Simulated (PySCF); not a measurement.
# NMR shielding calculation, with input and output: C₅H₇GeN

The run: NMR shielding calculation of C₅H₇GeN. Method and program: GIAO CAM-B3LYP/pcSseg-1 NMR shielding, non-relativistic, gas phase (PySCF 2.14.0).

Some settings of this run were made unusual or wrong on purpose. The geometry comes from this level: GFN2-xTB. Figures and captions count atoms from 1; the log counts them from 0 in places.

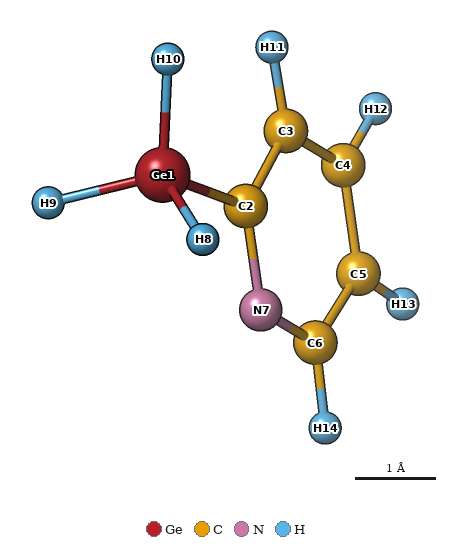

Fig. 1: The structure as given in the input (ball-and-stick view, seen at a tilt; atoms are numbered from 1 in the order of the input). Sticks mark near contacts. Bond lengths as drawn: C–C 1.38 to 1.39 Å, C–Ge 1.95 Å, C–H 1.08 Å, C–N 1.32 to 1.33 Å and Ge–H 1.49 to 1.50 Å.

**Input**
```
{"job": {"kind": "nmr", "xc": "CAM-B3LYP", "basis": "pcSseg-1", "pop": false, "grid": 0, "scf": {"max_cycle": 80}}, "charge": 0, "multiplicity": 1}
Ge     2.472474     0.158363    -0.379336
C      0.546122     0.047672    -0.082818
C     -0.141420    -1.080375     0.342753
C     -1.514812    -1.008638     0.501981
C     -2.152772     0.190624     0.229164
C     -1.380276     1.263297    -0.191139
N     -0.070690     1.195611    -0.342172
H      3.002541     1.410362     0.223561
H      2.779837     0.189296    -1.838457
H      3.184957    -1.018817     0.210513
H      0.402287    -1.993213     0.544749
H     -2.077646    -1.870033     0.833607
H     -3.221289     0.292628     0.340739
H     -1.829991     2.222751    -0.415313
```

The first line tells a small driver script what to run in PySCF; the rest is the geometry in Å.

Run on 1 CPU thread, shared host.

Run as:
```bash
OMP_NUM_THREADS=1 python <driver script> task.json out
```

**What the program printed**
```
final grid: 13280 points
cycle   1  E = -2326.1085649048  dE =  6.601e-01  |g| = 8.852e-01  |ddm| = 3.707e+00
cycle   2  E = -2326.1131917384  dE = -4.627e-03  |g| = 8.188e-01  |ddm| = 9.292e-01
cycle   3  E = -2326.1701358123  dE = -5.694e-02  |g| = 9.003e-02  |ddm| = 4.872e-01
cycle   4  E = -2326.1710229281  dE = -8.871e-04  |g| = 5.055e-02  |ddm| = 8.860e-02
cycle   5  E = -2326.1715559255  dE = -5.330e-04  |g| = 6.052e-03  |ddm| = 4.934e-02
cycle   6  E = -2326.1715655824  dE = -9.657e-06  |g| = 1.939e-03  |ddm| = 1.049e-02
cycle   7  E = -2326.1715666141  dE = -1.032e-06  |g| = 7.826e-04  |ddm| = 2.685e-03
cycle   8  E = -2326.1715667742  dE = -1.602e-07  |g| = 1.686e-04  |ddm| = 9.100e-04
cycle   9  E = -2326.1715667881  dE = -1.390e-08  |g| = 9.762e-05  |ddm| = 3.409e-04
cycle  10  E = -2326.1715667908  dE = -2.639e-09  |g| = 2.930e-05  |ddm| = 1.137e-04
cycle  11  E = -2326.1715667911  dE = -3.020e-10  |g| = 1.637e-05  |ddm| = 5.130e-05
converged SCF energy = -2326.1715667911

GIAO shielding tensors (ppm)
atom      isotropic    diamagn.    paramagn.     s11        s22        s33       span
  0 Ge    1563.691    2752.747   -1189.057   1466.727   1546.084   1678.260    211.533
  1 C       12.640     256.900    -244.261    -89.519    -16.796    144.234    233.753
  2 C       46.550     255.003    -208.453    -80.701     51.726    168.625    249.326
  3 C       40.959     252.564    -211.605    -80.384     23.043    180.218    260.602
  4 C       54.356     258.204    -203.848    -64.520     50.466    177.121    241.641
  5 C       25.760     250.077    -224.317    -92.267     24.435    145.112    237.379
  6 N     -122.143     332.730    -454.873   -455.221   -209.238    298.030    753.251
  7 H       27.647      28.302      -0.655     20.898     22.920     39.124     18.226
  8 H       27.643      28.326      -0.683     21.695     22.463     38.769     17.074
  9 H       27.693      28.653      -0.959     20.575     23.363     39.142     18.567
 10 H       24.016      32.475      -8.459     20.238     22.124     29.687      9.449
 11 H       23.934      30.441      -6.507     20.714     23.898     27.189      6.475
 12 H       24.464      30.321      -5.857     21.752     23.970     27.670      5.918
 13 H       22.798      30.035      -7.238     18.823     22.734     26.837      8.014
```

**What the run reported**

| quantity | value |
| --- | --- |
| outcome | converged |
| total energy | −2326.171567 hartree |
| HOMO | −8.62 eV |
| LUMO | 0.15 eV |
| dipole moment | 2.41 D |
| isotropic shielding, Ge | 1563.7 ppm |
| isotropic shielding, C | 12.6 to 54.4 ppm |
| isotropic shielding, N | −122.1 ppm |
| isotropic shielding, H | 22.8 to 27.7 ppm |
| wall time | 21 s |
| peak memory | 0.9 GiB |

**What went wrong**

Some settings of this run were drawn to be unusual or wrong; see grid = 0. It converged; results that depend on the unusual settings are not reference values. Spin–orbit coupling is left out, which matters for the heavy atoms.

Hardware: one thread of Arm Neoverse V1. The machine was shared with other jobs.
